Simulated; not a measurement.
# I(V) of Pd(100) / 5.0 Å / 7 layers Pt(100) / 4.5 Å / Pd(100), part 2 of 2

How does Pd(100) / 5.0 Å / 7 layers Pt(100) / 4.5 Å / Pd(100) conduct as the bias rises, and where does the voltage fall?

unnamed code; plane-wave DFT, PBE, PAW files; density and current solved under bias between two reservoirs (Landauer), atoms on ideal sites; PAW set soft_1.

So far. Step 2 (With a voltage probe of 50 meV): The biased cycles converged, and the potential of a lead differs from one period to the next by at most 46 meV, within some hundredths of an eV as wanted.

## (3) Coherent transport alone

The probe is taken away, which leaves coherent transport: elastic scattering and the film's resonances stay, the loss of phase and energy in the film goes, and states bound in the film are filled by rule, by the side they lie on.

File input.yaml:

```yaml
crystal:
  lattice:
    - [2.7505039575, 0.0, 0.0]
    - [0.0, 2.7505039575, 0.0]
    - [0.0, 0.0, 82.1373757705]
  atoms:
    - { symbol: Pd, position: [0.0, 0.0, 0.0852230782] }
    - { symbol: Pd, position: [0.5, 0.5, 0.1089017018] }
    - { symbol: Pd, position: [0.0, 0.0, 0.1325803253] }
    - { symbol: Pd, position: [0.5, 0.5, 0.1562589489] }
    - { symbol: Pd, position: [0.0, 0.0, 0.1799375724] }
    - { symbol: Pd, position: [0.5, 0.5, 0.203616196] }
    - { symbol: Pd, position: [0.0, 0.0, 0.2272948195] }
    - { symbol: Pd, position: [0.5, 0.5, 0.250973443] }
    - { symbol: Pd, position: [0.0, 0.0, 0.2746520666] }
    - { symbol: Pd, position: [0.5, 0.5, 0.2983306901] }
    - { symbol: Pd, position: [0.0, 0.0, 0.3220093137] }
    - { symbol: Pd, position: [0.5, 0.5, 0.3456879372] }
    - { symbol: Pd, position: [0.0, 0.0, 0.3693665608] }
    - { symbol: Pt, position: [0.5, 0.5, 0.4302401881] }
    - { symbol: Pt, position: [0.0, 0.0, 0.4545080192] }
    - { symbol: Pt, position: [0.5, 0.5, 0.4787758503] }
    - { symbol: Pt, position: [0.0, 0.0, 0.5030436814] }
    - { symbol: Pt, position: [0.5, 0.5, 0.5273115125] }
    - { symbol: Pt, position: [0.0, 0.0, 0.5515793436] }
    - { symbol: Pt, position: [0.5, 0.5, 0.5758471746] }
    - { symbol: Pd, position: [0.0, 0.0, 0.6306334392] }
    - { symbol: Pd, position: [0.5, 0.5, 0.6543120628] }
    - { symbol: Pd, position: [0.0, 0.0, 0.6779906863] }
    - { symbol: Pd, position: [0.5, 0.5, 0.7016693099] }
    - { symbol: Pd, position: [0.0, 0.0, 0.7253479334] }
    - { symbol: Pd, position: [0.5, 0.5, 0.749026557] }
    - { symbol: Pd, position: [0.0, 0.0, 0.7727051805] }
    - { symbol: Pd, position: [0.5, 0.5, 0.796383804] }
    - { symbol: Pd, position: [0.0, 0.0, 0.8200624276] }
    - { symbol: Pd, position: [0.5, 0.5, 0.8437410511] }
    - { symbol: Pd, position: [0.0, 0.0, 0.8674196747] }
    - { symbol: Pd, position: [0.5, 0.5, 0.8910982982] }
    - { symbol: Pd, position: [0.0, 0.0, 0.9147769218] }
kpoints:
  mp_grid: { grid: [7, 7, 1] }
hamiltonian:
  xc: pbe
  pseudopotentials: { kind: paw, paw: { folder: soft_1 } }
scf:
  occupations: { method: fermi_dirac, width: 0.1 }
  max_iter: 80
output:
  current_voltage:
    leads: [[5, 7], [25, 27]]
    bias: [0.5]
    kmesh: [14, 14]
    de: 0.036
    electrode_ends: [12, 20]
  write_potential: true
  write_density: true
  volumetric_format: npy
```

On the command line:

```sh
$ dft run input.yaml --threads 4 --pin off --max-ram 15360MiB --backend cpu --events-out ev --progress --plain --runs-dir out
```

Numbers of over 12 decimals in the logs are rounded to 6 here.

Output:

```text
[...]
Crystal: 33 atoms, lattice volume = 621.392 Å³
Basis set: ecut = 420 eV, 12375 PW (Γ)
Bands: 357, of which v1, the nominal top of the filled ones, is band 297 counted from 1 (296 counted from 0)
Symmetry: 8 space group operations
[...]
k-points: 10 of 49
[...]
SCF iter   1: F=—  HF=-269003.074949 eV  |F-HF|=—  |Δ(HF+E_count)|=         —  Δρ=1.57e-1  dr2=6.23e3  ethr=3.10e-3  ⟨swp⟩=6.0  Hψ=12976  notcnv=0  defer=74
[...]
SCF iter  18: F=-268964.927425 eV  HF=-268964.927425 eV  |F-HF|=2.59e-8  |Δ(HF+E_count)|=   1.51e-9  Δρ=1.10e-6  dr2=2.81e-8  ethr=1.68e-11  ⟨swp⟩=12.1  Hψ=12618  notcnv=0
SCF 1 converged in 18 iterations: F = -268964.927425 eV  dr2 = 2.81e-8
[...]
bias +0 V, iteration  1: dr2 5.84e-1 eV, mean Fermi level 15.0104 eV
bias +0 V, iteration  2: dr2 1.75e-2 eV, mean Fermi level 15.0065 eV
bias +0 V, iteration  3: dr2 1.21e-2 eV, mean Fermi level 15.0125 eV
bias +0 V, iteration  4: dr2 1.98e-3 eV, mean Fermi level 15.0094 eV
bias +0 V, iteration  5: dr2 1.59e-4 eV, mean Fermi level 15.0100 eV
bias +0 V, iteration  6: dr2 5.85e-5 eV, mean Fermi level 15.0101 eV
bias +0 V, iteration  7: dr2 2.51e-5 eV, mean Fermi level 15.0100 eV
bias +0 V, iteration  8: dr2 1.39e-6 eV, mean Fermi level 15.0099 eV
bias +0 V, iteration  9: dr2 7.21e-7 eV, mean Fermi level 15.0100 eV
bias +0 V, iteration 10: dr2 5.50e-8 eV, mean Fermi level 15.0100 eV
bias +0.5 V, iteration  1: dr2 3.27e3 eV, mean Fermi level 15.1203 eV
bias +0.5 V, iteration  2: dr2 1.25e3 eV, mean Fermi level 15.0525 eV
bias +0.5 V, iteration  3: dr2 3.05e1 eV, mean Fermi level 15.0562 eV
bias +0.5 V, iteration  4: dr2 2.11e1 eV, mean Fermi level 15.0506 eV
bias +0.5 V, iteration  5: dr2 5.09e-1 eV, mean Fermi level 15.0493 eV
bias +0.5 V, iteration  6: dr2 3.27e-1 eV, mean Fermi level 15.0486 eV
bias +0.5 V, iteration  7: dr2 2.04e-1 eV, mean Fermi level 15.0486 eV
bias +0.5 V, iteration  8: dr2 2.17e-2 eV, mean Fermi level 15.0488 eV
bias +0.5 V, iteration  9: dr2 2.42e-3 eV, mean Fermi level 15.0489 eV
bias +0.5 V, iteration 10: dr2 9.97e-4 eV, mean Fermi level 15.0495 eV
bias +0.5 V, iteration 11: dr2 3.45e-4 eV, mean Fermi level 15.0493 eV
bias +0.5 V, iteration 12: dr2 8.36e-6 eV, mean Fermi level 15.0493 eV
bias +0.5 V, iteration 13: dr2 9.80e-7 eV, mean Fermi level 15.0493 eV
bias +0.5 V, iteration 14: dr2 4.66e-7 eV, mean Fermi level 15.0493 eV
bias +0.5 V, iteration 15: dr2 1.14e-7 eV, mean Fermi level 15.0493 eV
bias +0.5 V, iteration 16: dr2 2.56e-8 eV, mean Fermi level 15.0493 eV
transmission: 249 of 2484 steps passed
transmission: 497 of 2484 steps passed
[...]
transmission: 2484 of 2484 steps passed
[...]
SCF converged after 18 iterations
Free energy (F): -268964.927425 eV
[...]
Internal energy: -268962.856432 eV  (E = F + TS)
E sigma→0 (E₀):  -268963.891928 eV
Entropy (-TS):   -2.070993 eV (-62.757 meV/atom)
Fermi energy:    15.006542 eV
[...]
--- Band table (eV; the first three rows and the last of 10) ---
  k-point 0: bands = [... 293 lower, 14.6641, 14.7814, 14.7815, 14.7887, 14.8702, 14.8703, 14.9208, 14.9208, ... 56 higher]
  k-point 1: bands = [... 293 lower, 14.4457, 14.6039, 14.6042, 14.6049, 14.6689, 14.6797, 14.6801, 14.7707, ... 56 higher]
  k-point 2: bands = [... 293 lower, 14.5963, 14.6008, 14.7405, 14.7407, 14.7923, 14.7926, 14.8066, 14.8713, ... 56 higher]
  k-point 9: bands = [... 293 lower, 15.3587, 15.3593, 15.6707, 15.7161, 16.4821, 17.4480, 17.4481, 17.9549, ... 56 higher]
--- Current–voltage curve ---
[...]
electrodes : end at 30.34 and 51.80 Å
  density    : 397 bands, filled at a thermal energy of 1.000e-1 eV; current at 300 K
[...]
At 0 V the conductance is 2.4340e-6 S, 3.2173e13 S/m².
  At 0.5 V, more electrons lie in bound states, which couple to no lead and are filled by their side, than have moved since 0 V: before a thin film that holds them the field can be low. See output.current_voltage.electrode_ends.
```

The job ended after 18 min (4 threads of Arm Neoverse V1, shared host; peak memory 5.4 GiB; 65 min of CPU time).

Numbers from this step:

```
conductance at 0 V                        : 3.22e13 S/m²
conductance at 0 V per cell               : 0.03141 G₀
current at 0.5 V                          : 1.46e-6 A
voltage drop at 0.5 V                     : 0.4973 V
I/V at the lowest positive bias, per cell : 0.03777 G₀
```

Cell area 7.565 Å². Table of current through one cell, I by bias:

| bias (V) | current through one cell, I (μA) |
| --- | --- |
| 0.000 | 0 |
| 0.500 | 1.46 |

Curves for up to five of the biases; the window between the two Fermi levels is ±V/2. Transmission per spin, zone mean against energy, zero at the mean Fermi level; read off at these points:

| energy (eV) | 0 V | 0.5 V |
| --- | --- | --- |
| -0.540 | - | 0.0324 |
| -0.468 | - | 0.0729 |
| -0.360 | - | 0.0196 |
| -0.288 | 0.0501 | 0.0815 |
| -0.252 | 0.0581 | 0.0422 |
| -0.216 | 0.0336 | 0.0403 |
| -0.108 | 0.0433 | 0.0155 |
| -0.072 | 0.0648 | 0.0229 |
| -0.036 | 0.0335 | 0.0446 |
| 0.000 | 0.0514 | 0.0367 |
| 0.036 | 0.0197 | 0.0621 |
| 0.108 | 0.0172 | 0.0899 |
| 0.216 | 0.0434 | 0.0158 |
| 0.252 | 0.0958 | 0.0226 |
| 0.288 | 0.0651 | 0.0123 |
| 0.360 | - | 0.0145 |
| 0.468 | - | 0.0429 |
| 0.540 | - | 0.0524 |

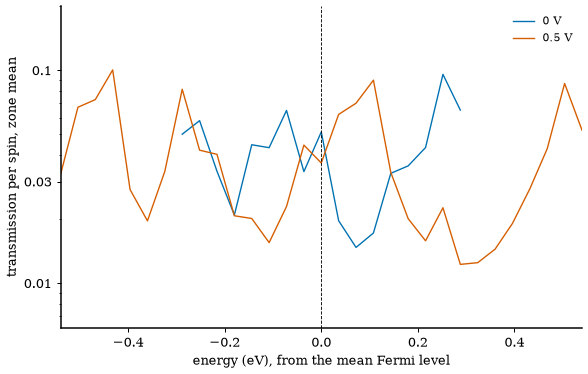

Transmission per spin, zone mean against energy.

Open channels of the leads at 0 V, zone mean against energy, zero at the Fermi level:

| energy (eV) | channels left | channels right |
| --- | --- | --- |
| -0.288 | 2.24 | 2.24 |
| -0.252 | 2.27 | 2.27 |
| -0.216 | 2.51 | 2.51 |
| -0.180 | 2.41 | 2.41 |
| -0.144 | 2.37 | 2.37 |
| -0.108 | 2.24 | 2.24 |
| -0.072 | 2.09 | 2.09 |
| -0.036 | 1.80 | 1.80 |
| 0.000 | 1.47 | 1.47 |
| 0.036 | 1.19 | 1.19 |
| 0.072 | 1.07 | 1.07 |
| 0.108 | 1.03 | 1.03 |
| 0.144 | 1.05 | 1.05 |
| 0.180 | 1.05 | 1.05 |
| 0.216 | 0.781 | 0.781 |
| 0.252 | 0.781 | 0.781 |
| 0.288 | 0.658 | 0.658 |

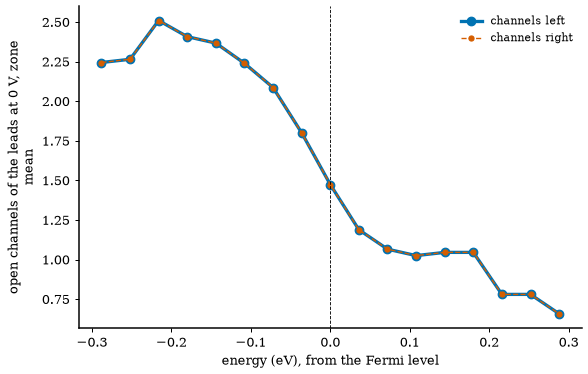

Open channels of the leads at 0 V, zone mean, plotted against energy.

Table of Hartree potential energy less that at 0 V, planar mean, 0.5 V by z:

| z (Å) | Hartree potential energy less that at 0 V, planar mean, 0.5 V (eV) |
| --- | --- |
| 0 | 0.0403 |
| 5 | 0.265 |
| 10 | 0.289 |
| 15 | 0.289 |
| 20 | 0.287 |
| 25 | 0.288 |
| 30 | 0.285 |
| 35 | -0.159 |
| 40 | -0.163 |
| 45 | -0.182 |
| 50 | -0.181 |
| 55 | -0.209 |
| 60 | -0.209 |
| 65 | -0.210 |
| 70 | -0.210 |
| 75 | -0.211 |
| 80 | -0.0577 |

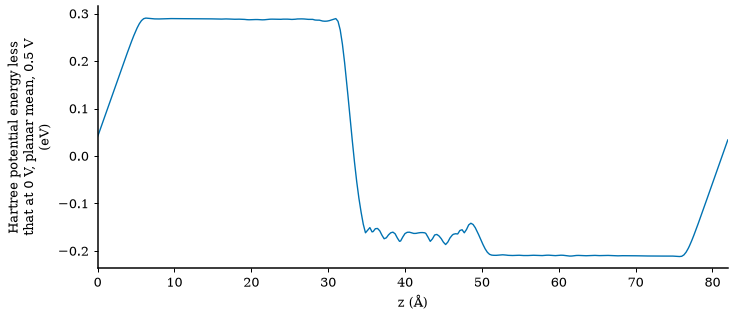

Hartree potential energy less that at 0 V, planar mean, 0.5 V against z.

The conductance at 0 V is 3.2e13 S/m², 5.6 % under the 3.4e13 S/m² of the last finished run.

## (4) What came out

```yaml
conductance_at_0_v_with_the_probe: 3.4e13 S/m²
current_density_at_0p5_v_with_the_probe: 2.06e13 A/m²
voltage_drop_at_0p5_v_with_the_probe: 0.496 V
```

With the voltage probe the junction passes 2.1e13 A/m² at 0.5 V and has a conductance of 3.4e13 S/m² at 0 V. With 0.033 G0 per surface cell the junction is in the tunnelling regime. 99.2 % of the bias falls between the cuts in the two leads at 0.5 V, the rest at the reservoirs. On every other k-point the current with the probe differs by up to 45 % (at 0.5 V), so the mesh isn't converged. On every other k-point the current without the probe differs by up to 67 % (at 0.5 V), so these currents give the order of magnitude alone. With the voltage probe the current at 0.5 V is 1.07 times that of coherent transport alone, a difference no larger than the currents' own change on the half mesh. Spin-orbit coupling is left out, which matters for Pt. Pt(100) is compressed by 0.82 % in plane to fit Pd(100), at its own atomic volume.

[Logs are printed without paths, hosts, clocks, repeated set-up lines and the standing remarks that a program may print on its own settings, such as how far it seeks lower states.]

[Hosts, paths, dates, database ids (printed as entryN), source tags and the programs' standing remarks are cut or masked in the printed files.]
